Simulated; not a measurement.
CH$_{6}$Si···ClH$_{3}$Si

Input

```
crystal:
  periodic: [false, false, false]
  atoms:
    - {symbol: Si, position_ang: [-1.169919, -0.034961, -1.329441]}
    - {symbol: Cl, position_ang: [1.708323, -1.723650, 0.616219]}
    - {symbol: H, position_ang: [-0.782156, -1.227056, -2.128611]}
    - {symbol: H, position_ang: [-2.441129, 0.507205, -1.883217]}
    - {symbol: H, position_ang: [-1.440560, -0.478062, 0.066691]}
    - {symbol: Si, position_ang: [0.803288, -0.875677, 2.256925]}
    - {symbol: C, position_ang: [0.170181, 1.268285, -1.366218]}
    - {symbol: H, position_ang: [1.723774, -1.015368, 3.408887]}
    - {symbol: H, position_ang: [-0.467027, -1.587738, 2.518033]}
    - {symbol: H, position_ang: [0.554599, 0.554817, 1.967504]}
    - {symbol: H, position_ang: [0.344089, 1.612384, -2.388208]}
    - {symbol: H, position_ang: [1.108281, 0.867170, -0.977499]}
    - {symbol: H, position_ang: [-0.111847, 2.132754, -0.761065]}
basis:
  gaussian: {orbitals: def2-TZVPP}
hamiltonian: {xc: pbe0, dispersion: d4}
output: {orbitals: {seedname: orbitals}}
```

Launched as:

```sh
dft run in.yaml --threads 8 --pin off --events-out ev --progress --plain --max-ram 19148MiB
```

The product side of a reaction path; geometry: PBE0-D4/def2-TZVP.

Theory: RKS PBE0-D4/def2-TZVPP.

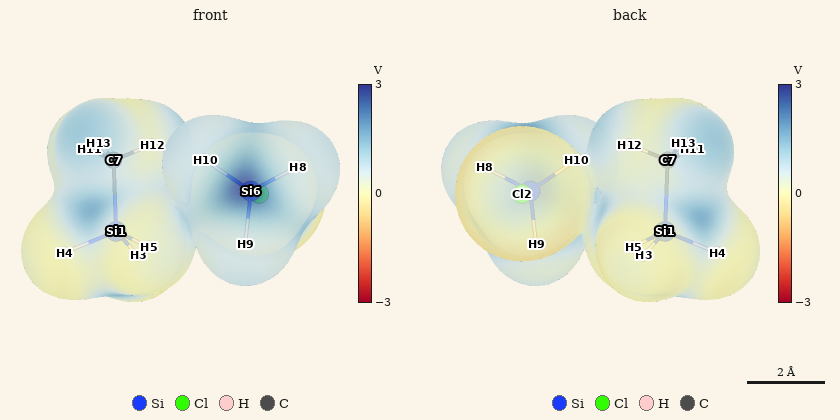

Figure 1. The molecular electrostatic potential painted on the density surface at 0.004 e/bohr³, seen from the front and from behind; red is negative and blue positive.

**Describe the electrostatic potential map.**

The most negative region (about −0.3 V, or −7 kcal/mol for a unit charge) lies over Cl2, the most positive (about +2.4 V, or +55 kcal/mol for a unit charge) over Si6.

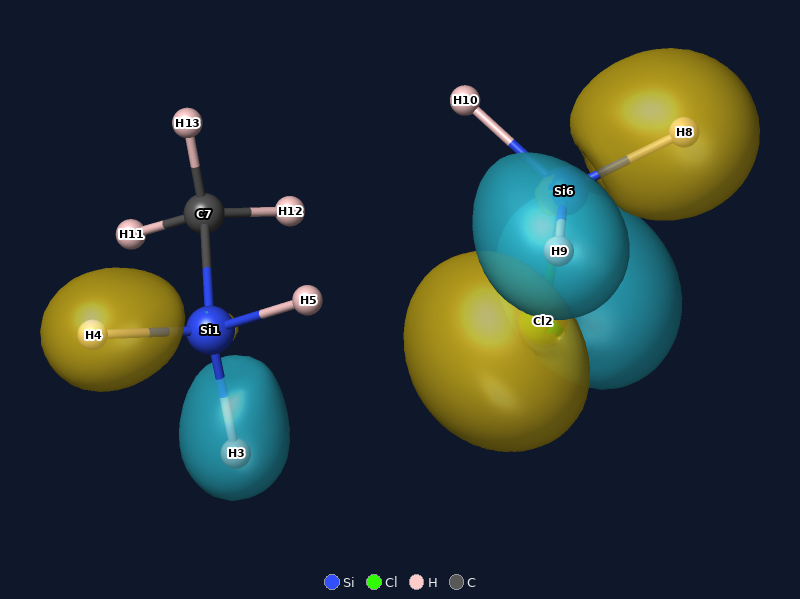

Figure 2. The HOMO at ±0.1 Å⁻³ᐟ² (yellow and cyan are the two phases), seen at an oblique angle.

**Describe this orbital and give its energy.**

By Hirshfeld shares it lies mainly on Cl2 (about 55 %), Si6 (about 15 %), H8 (about 10 %) and H9 (about 5 %). Its energy is −9.03 eV.

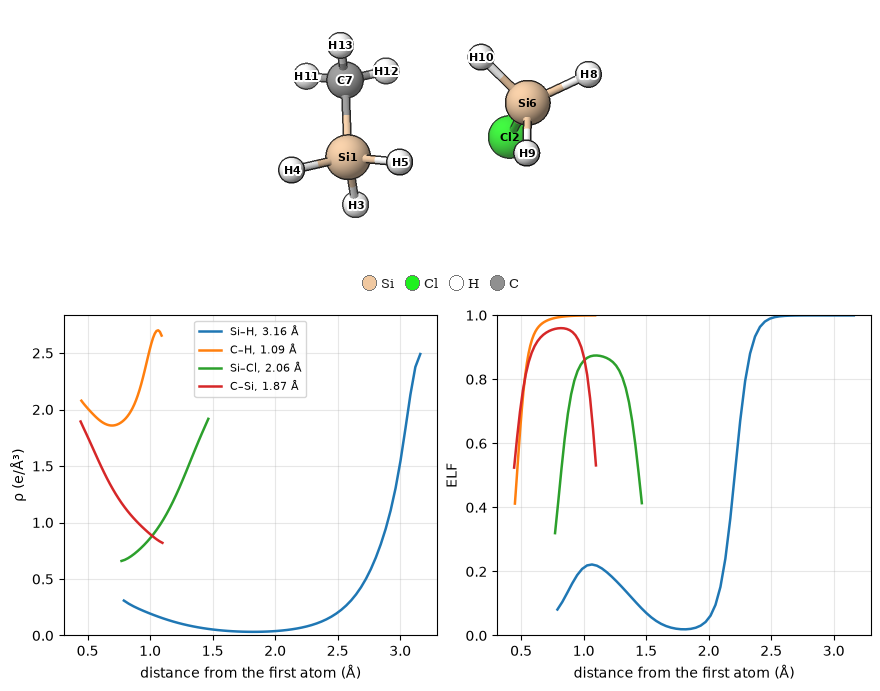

Figure 3. Electron density and electron localisation function along straight lines between neighbouring atoms. The curves leave out the atomic cores. The structure is drawn too.

**Compare the contacts.**

Si6···H5 (3.16 Å): the density falls to about 0.03 e/Å³ on the way; the ELF dips to about 0 between them (a non-bonded, intermolecular contact).
C–H (1.09 Å): ρ at the midpoint is about 2 e/Å³; the ELF climbs to about 1 towards the hydrogen, as it does in any bond to H; a covalent bond by its length.
Si–Cl (2.06 Å): ρ at the midpoint is about 0.9 e/Å³; the ELF peaks at about 0.85 between the atoms; a shared but strongly polarised pair.
C–Si (1.87 Å): ρ is about 0.96 e/Å³ halfway; the ELF peaks at about 0.95 between the atoms, as expected for localised, covalent bonding.

Run time: the PBE0-D4/def2-TZVPP run behind this (13 atoms in its input) took 2.9 s of wall time on 8 threads of Arm Neoverse V1. The host was shared with other jobs. The program was a development build.
